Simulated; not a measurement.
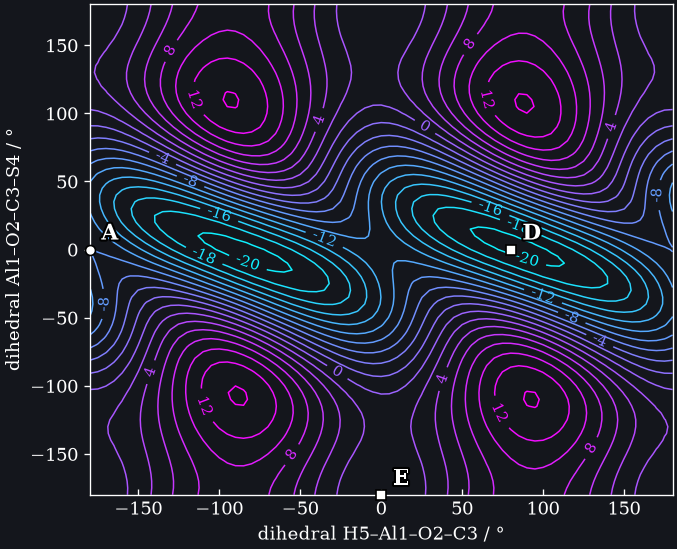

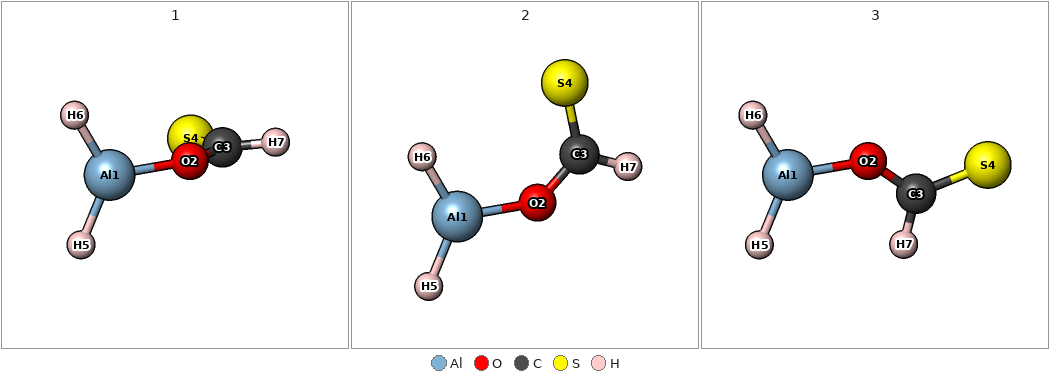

CH3AlOS, SMILES [AlH2][O]C=S. Coordinates scanned: (1) dihedral H5–Al1–O2–C3; (2) dihedral Al1–O2–C3–S4. Nothing is relaxed (all other coordinates rigid). The grid has 18 × 18 points; 164 points were computed and 160 follow by symmetry. Energies are in kJ/mol, from the relaxed molecule at the same level. Computed with an electronic-structure code, RKS PBE0-D4/def2-SVP.

The picture shows contour lines labelled in kJ/mol, lettered points. Between grid points the surface is interpolated. The numbered pictures are the structures at these points, in random order.

Question: Which structure belongs to which point?

Answer: A is structure 2: dihedral H5–Al1–O2–C3 = −180°, dihedral Al1–O2–C3–S4 = 0°, −8.0 kJ/mol; D is structure 1: dihedral H5–Al1–O2–C3 = 80°, dihedral Al1–O2–C3–S4 = 0°, −20.5 kJ/mol; E is structure 3: dihedral H5–Al1–O2–C3 = 0°, dihedral Al1–O2–C3–S4 = −180°, 0.0 kJ/mol.

The run behind this (7 atoms in its input) took 8 min of wall time on one thread of Arm Neoverse V1. Command: `dft run input.yaml --threads 1 --pin off --max-ram 2560MiB --backend cpu --events-out ev --progress --plain --runs-dir out`. The host was shared, and the program was a development build.
